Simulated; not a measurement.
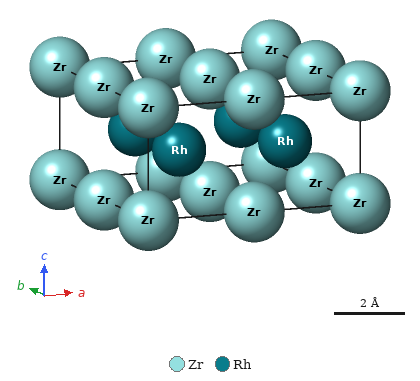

Figure 1. The structure as given in the input (spheres-only view of the cell of the calculation, seen slightly off an axis). An atom can appear more than once, as a periodic image.

Run report: ZrRh, single-point calculation

ZrRh (Pm-3m, 8 atoms in the cell), computed with DFT PBE, scalar-relativistic, plane waves, PAW, no spin polarisation.

It belongs to a series of runs on one base structure; here: the same structure on the mesh of the test.

Input file
```yaml
crystal:
  lattice:
    - [6.5856944158, 0.0, 0.0]
    - [0.0, 6.5856944158, 0.0]
    - [0.0, 0.0, 3.2928472079]
  atoms:
    - { symbol: Zr, position: [0.0, 0.0, 0.0] }
    - { symbol: Rh, position: [0.25, 0.25, 0.5] }
    - { symbol: Zr, position: [0.0, 0.5, 0.0] }
    - { symbol: Rh, position: [0.25, 0.75, 0.5] }
    - { symbol: Zr, position: [0.5, 0.0, 0.0] }
    - { symbol: Rh, position: [0.75, 0.25, 0.5] }
    - { symbol: Zr, position: [0.5, 0.5, 0.0] }
    - { symbol: Rh, position: [0.75, 0.75, 0.5] }
basis:
  ecutwfc: 420
  ecutrho_ratio: 4
kpoints:
  mp_grid: { grid: [4, 4, 8] }
hamiltonian:
  xc: pbe
scf:
  occupations: { method: gaussian, width: 0.05 }
output:
  forces: true
  stress: true
  eigenvalues: true
```

Launch command:
```bash
dft run input.yaml --threads 2 --pin off --max-ram 2662MiB --backend cpu --events-out ev --progress --plain --runs-dir out
```

Log
```
Engine: dft, aarch64-unknown-linux-gnu
Pseudopotentials: kind: paw
Pseudopotential: Zr, paw, valence charge 12, recommended cutoff 420 eV (normal), Zr.paw
Pseudopotential: Rh, paw, valence charge 17, recommended cutoff 420 eV (normal), Rh.paw
Functional definition: PBE
  parameter kappa = 0.804
  parameter beta = 0.06672455060314922
  exchange = pbe_x(kappa = kappa, mu = beta*pi^2/3)
  correlation = pbe_c(beta = beta)
Crystal: 8 atoms, lattice volume = 142.815 Å³
Basis set: ecut = 420 eV, 2835 PW (Γ), exchange–correlation on 90×90×48 points (8 copies of the dense FFT grid, shifted against one another)
Bands: 70, of which v1, the nominal top of the filled ones, is band 58 counted from 1 (57 counted from 0)
Symmetry: 64 space group operations
Space group: Pm-3m (ITA 221), of the structure as read, at distance tolerance 5.2e-5 Å
k-points: 30 of 128
Non-local potential: Zr, projectors of the file, l = 0: 3, l = 1: 2, l = 2: 2, l = 3: 2
Non-local potential: Rh, projectors of the file, l = 0: 3, l = 1: 2, l = 2: 2, l = 3: 1
PAW form: soft (Blöchl's): semilocal exchange-correlation on the pseudo side does not see the compensation charge
PAW one-centre angular grid: Zr, 590 points (default); XC on 64 Gauss nodes
PAW one-centre angular grid: Rh, 590 points (default); XC on 64 Gauss nodes
Initial density: superposition of atomic densities (neutral atoms: chi_scale 0, normalization atom), corrected by the library's trained network
Initial wavefunctions: pseudopotential atomic-orbital guess
Functional: x = pbe(κ = 0.804, μ = 0.2195149727645171), c = pbe(β = 0.06672455060314922)
SCF iter   1: F=—  HF=-42353.070609 eV  |F-HF|=—  |Δ(HF+E_count)|=         —  Δρ=2.83e-3  dr2=1.29e-2  ethr=1.77e-3  ⟨swp⟩=4.6  Hψ=6187  notcnv=0  defer=1
preconditioner: auto → Kerker (q_TF=auto, 2.635 Å⁻¹)  [metal: Δε(μ)=0.057 eV  Ē_g=4.234 eV  σ=0.050 eV  W_gap=0.46  n_scr=38 (ndim 8)  ℏωp=22.4 eV  f_vac=0.000  D(μ)=4.55/eV (n_scr^D=38)]
SCF iter   2: F=—  HF=-42353.073800 eV  |F-HF|=—  |Δ(HF+E_count)|=   3.19e-3  Δρ=1.35e-3  dr2=2.42e-3  ethr=1.11e-5  ⟨swp⟩=2.0  Hψ=3123  notcnv=0  defer=11
SCF iter   3: F=—  HF=-42353.073776 eV  |F-HF|=—  |Δ(HF+E_count)|=   2.37e-5  Δρ=3.65e-4  dr2=2.35e-4  ethr=2.09e-6  ⟨swp⟩=1.8  Hψ=2140  notcnv=0  defer=11
SCF iter   4: F=—  HF=-42353.073765 eV  |F-HF|=—  |Δ(HF+E_count)|=   1.15e-5  Δρ=6.63e-5  dr2=2.60e-6  ethr=2.03e-7  ⟨swp⟩=2.0  Hψ=2545  notcnv=0  defer=11
SCF iter   5: F=—  HF=-42353.073764 eV  |F-HF|=—  |Δ(HF+E_count)|=   9.49e-7  Δρ=7.49e-6  dr2=4.90e-8  ethr=2.24e-9  ⟨swp⟩=2.3  Hψ=3601  notcnv=0  defer=11
SCF iter   6: F=-42353.073764 eV  HF=-42353.073764 eV  |F-HF|=3.29e-9  |Δ(HF+E_count)|=   2.78e-8  Δρ=1.79e-6  dr2=5.67e-9  ethr=4.23e-11  ⟨swp⟩=5.4  Hψ=7570  notcnv=0
SCF 1 converged in 6 iterations: F = -42353.073764 eV  dr2 = 5.67e-9
  greatest PAW one-centre occupation: 1.000 electrons in one spin orbital (limit 2), on the Rh atom at site 7 (counted from 0), in its partial waves of l = 0
```

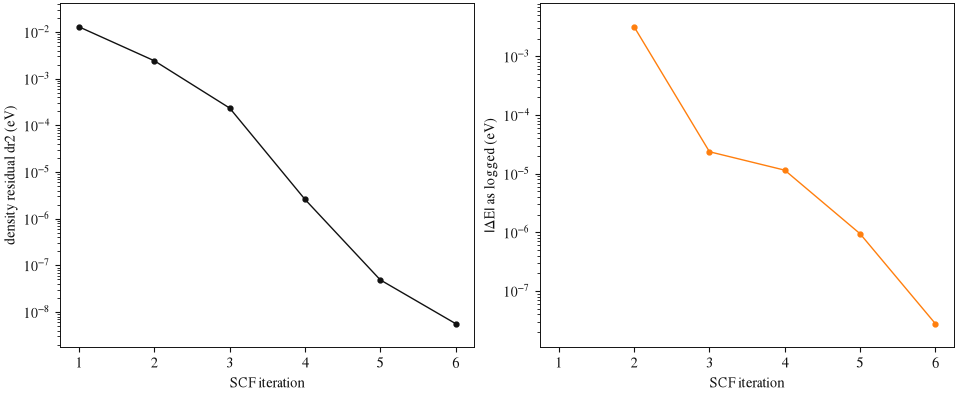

Figure 2. Convergence of the self-consistent field: density residual dr2 and size of the energy change against the SCF iteration. The residual falls at every step.

```
SCF converged after 6 iterations
Free energy (F): -42353.073764 eV
Harris-Foulkes:  -42353.073764 eV  (|F-HF|=3.29e-9)
Internal energy: -42353.068106 eV  (E = F + TS)
E sigma→0 (E₀):  -42353.070935 eV
Entropy (-TS):   -0.005657 eV (-0.707 meV/atom)
Fermi energy:    18.125027 eV
--- Per-component energies (eV) ---
  E_band       = -848.613610
  E_kinetic    = 3629.591891
  E_local      = -9900.097056  (includes V_loc(G=0)·N_el)
  E_nonlocal   = 1739.823357
  E_hartree    = 3486.681191
  E_xc         = -1537.308549
  E_vxc        = -1881.822621  (∫ρ·V_xc dr)
  E_paw        = -26165.239927  (= ΣΔE_a)
  E_vpaw       = -1409.482651  (= ΣTr[D̂ρ^β])
  E_aug_tail   = 0.003547  (compensation charges beyond the density's cutoff)
  E_ewald      = -13606.522561
  E_smearing   = -0.005657  (= −TS)
  E_closure    = 0.000000  (closes the sum)
  Σ components = -42353.073764   (vs F -42353.073764, Δ=0.00e0)
--- Forces (eV/Å), atoms counted from 1 ---
  atom   1  Zr    -0.00000000    -0.00000000     0.00000000
  atom   2  Rh    -0.00000000     0.00000000    -0.00000000
  atom   3  Zr    -0.00000000     0.00000000     0.00000000
  atom   4  Rh    -0.00000000     0.00000000    -0.00000000
  atom   5  Zr     0.00000000    -0.00000000    -0.00000000
  atom   6  Rh    -0.00000000     0.00000000     0.00000000
  atom   7  Zr     0.00000000    -0.00000000    -0.00000000
  atom   8  Rh    -0.00000000     0.00000000     0.00000000
  max |Σ_I F_I| component: 5.04e-25 eV/Å
--- Stress (GPa, compression-positive) ---
        0.081545       0.000000       0.000000
        0.000000       0.081545      -0.000000
        0.000000       0.000000       0.081545
  P = ⅓ Tr σ = 0.0815 GPa (0.815 kbar)
--- Band table (eV; the first three rows and the last of 30) ---
  k-point 0: bands = ["-60.4845", "-60.4821", "-60.4821", "-60.4798", "-31.2099", "-31.1907", "-31.1907", "-31.1420", "-28.4196", "-28.4196", "-28.4018", "-28.4018", "-28.3774", "-28.3774", "-28.3774", "-28.3726", "-28.3726", "-28.3726", "-28.3726", "-28.3686", "-9.4822", "-9.4822", "-9.3982", "-9.3982", "-9.0436", "-9.0436", "-9.0436", "-9.0226", "-9.0226", "-9.0226", "-9.0226", "-8.9774", "11.1963", "13.0732", "13.2054", "13.2054", "13.2922", "14.2027", "14.2027", "14.5690", "14.5690", "14.6024", "14.6024", "14.6077", "14.6077", "15.7061", "15.7061", "15.7061", "15.7061", "15.7989", "15.7989", "15.7989", "16.3188", "16.3188", "16.9077", "16.9077", "17.1106", "17.8369", "18.2889", "18.2889", "18.9029", "18.9029", "18.9029", "18.9029", "19.1674", "19.1674", "19.2489", "19.2489", "19.7998", "21.1584"]
  k-point 1: bands = ["-60.4841", "-60.4818", "-60.4818", "-60.4794", "-31.2070", "-31.1836", "-31.1836", "-31.1371", "-28.4187", "-28.4187", "-28.4043", "-28.4043", "-28.3810", "-28.3795", "-28.3795", "-28.3767", "-28.3767", "-28.3752", "-28.3720", "-28.3720", "-9.4700", "-9.4700", "-9.3959", "-9.3959", "-9.1100", "-9.0792", "-9.0792", "-9.0405", "-9.0405", "-9.0385", "-9.0160", "-9.0160", "11.5017", "13.3413", "13.3475", "13.4216", "13.5314", "14.1082", "14.1082", "14.3564", "14.3564", "14.6039", "14.6039", "14.7206", "14.7206", "15.5182", "15.5182", "15.7728", "15.7728", "15.8658", "15.9099", "15.9099", "15.9560", "15.9560", "17.1184", "17.4690", "17.4690", "17.8411", "17.9508", "17.9508", "18.5050", "18.5050", "18.8908", "19.2685", "19.4169", "19.4169", "19.4860", "19.4860", "20.0368", "21.3205"]
  k-point 2: bands = ["-60.4833", "-60.4809", "-60.4809", "-60.4786", "-31.2002", "-31.1665", "-31.1665", "-31.1250", "-28.4165", "-28.4165", "-28.4106", "-28.4106", "-28.3962", "-28.3962", "-28.3910", "-28.3897", "-28.3750", "-28.3750", "-28.3706", "-28.3706", "-9.4403", "-9.4403", "-9.3902", "-9.3902", "-9.2672", "-9.2136", "-9.2136", "-9.1833", "-9.0331", "-9.0331", "-9.0000", "-9.0000", "12.3421", "13.6644", "13.6644", "13.7257", "13.8362", "13.8362", "13.9551", "14.1023", "14.1203", "14.6307", "14.6307", "15.1092", "15.1092", "15.2487", "15.2487", "15.4559", "15.4559", "15.7255", "15.7255", "16.0389", "16.9667", "16.9667", "17.1372", "17.3281", "17.3281", "17.7103", "17.7103", "17.7965", "18.1809", "18.5302", "18.5302", "19.3652", "19.8911", "19.8911", "20.1521", "20.1521", "20.6125", "20.6125"]
  k-point 29: bands = ["-60.4798", "-60.4798", "-60.4798", "-60.4798", "-31.1458", "-31.1458", "-31.1458", "-31.1458", "-28.4134", "-28.4134", "-28.4134", "-28.4134", "-28.3942", "-28.3942", "-28.3942", "-28.3942", "-28.3930", "-28.3930", "-28.3930", "-28.3930", "-9.4153", "-9.4153", "-9.4153", "-9.4153", "-9.2049", "-9.2049", "-9.2049", "-9.2049", "-9.1920", "-9.1920", "-9.1920", "-9.1920", "14.1388", "14.1388", "14.1388", "14.1388", "14.2712", "14.2712", "14.2712", "14.2712", "14.8670", "14.8670", "14.8670", "14.8670", "14.9351", "14.9351", "14.9351", "14.9351", "15.4344", "15.4344", "15.4344", "15.4344", "16.7790", "16.7790", "16.7790", "16.7790", "17.7138", "17.7138", "17.7138", "17.7138", "18.6317", "18.6317", "18.6317", "18.6317", "19.6479", "19.6479", "19.6479", "19.6479", "21.6454", "21.6454"]
```

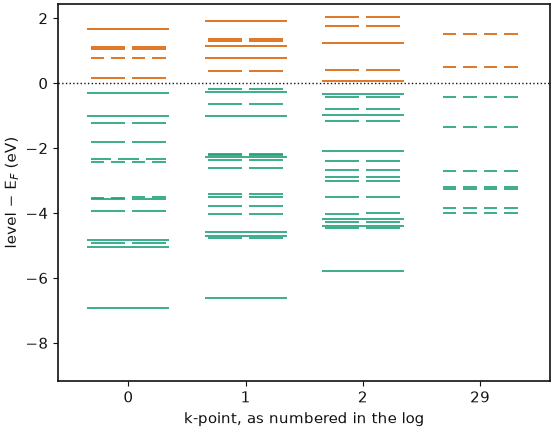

Figure 3. Kohn–Sham levels near the Fermi level (dotted) at the few k-points that the log prints; levels within 0.02 eV of each other stand side by side. The system is metallic on the full mesh.

Summary

- outcome: converged
- space group (tolerance 0.01 Å): Pm-3m (221)
- electrons treated: 116
- free energy: −42353.0738 eV
- Fermi energy: 18.125 eV
- gap on the k-point mesh: none (metallic)
- pressure: 0.08 GPa
- largest force (length of the vector): under 0.001 eV/Å
- hardware: 2 threads of Arm Neoverse V2, 24 GiB of memory available, shared host
- wall time: 8 s (CPU time 16 s)
- peak memory: 0.57 GiB
